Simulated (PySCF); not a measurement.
```xyz
16

Si   -0.0020   -0.0015   -0.0528
C     0.0070   -0.0140    1.7971
C     0.0087   -0.0256    3.0149
H     0.0066   -0.0373    4.0903
C     1.7780   -0.0005   -0.6493
H     1.8180   -0.0412   -1.7495
H     2.3219   -0.8723   -0.2542
H     2.3064    0.9075   -0.3208
C    -0.8922    1.5504   -0.6234
H    -0.8881    1.6176   -1.7231
H    -0.4010    2.4503   -0.2230
H    -1.9388    1.5552   -0.2830
C    -0.8991   -1.5405   -0.6460
H    -1.9276   -1.5703   -0.2549
H    -0.3817   -2.4521   -0.3099
H    -0.9506   -1.5600   -1.7460
```

Geometry: PBE0-D3(BJ)/def2-SVP.

Method: PBE0/pcSseg-1, SCF density, gas phase, non-relativistic (PySCF).

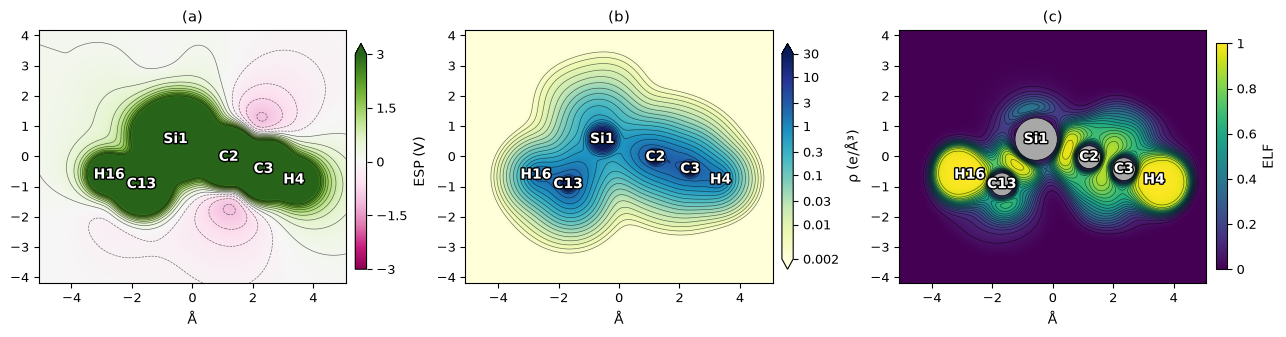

C$_{5}$H$_{10}$Si (SMILES C#C[Si](C)(C)C). (a) electrostatic potential; (b) electron density; (c) electron localisation function on the plane of atoms Si1, C13 and H16. Grey discs cover the atomic cores in the ELF map.

> Read the bonding off the picture.

Atoms in the plane: Si, C and H. C–C (1.22 Å): the density is about 2.7 e/Å³ at the midpoint; the ELF peaks at about 0.90 between the atoms; a multiple bond. C–Si (1.85 Å): the density is about 0.92 e/Å³ at the midpoint; the ELF peaks at about 0.95 between the atoms, as expected for localised, covalent bonding. C–H (1.08 Å): ρ is about 2.1 e/Å³ halfway; the ELF climbs to about 1 towards the hydrogen, as it does in any bond to H: an ordinary covalent bond to hydrogen. Outside the dense part of the molecule the potential is most negative (−1.0 V) near C2.

Time and hardware: the PBE0/pcSseg-1 NMR shielding run behind this (16 atoms in its input) took 66 s of wall time on one thread of Intel Xeon at 2.5 GHz, with a peak memory of 0.94 GiB. The host was shared with other jobs.
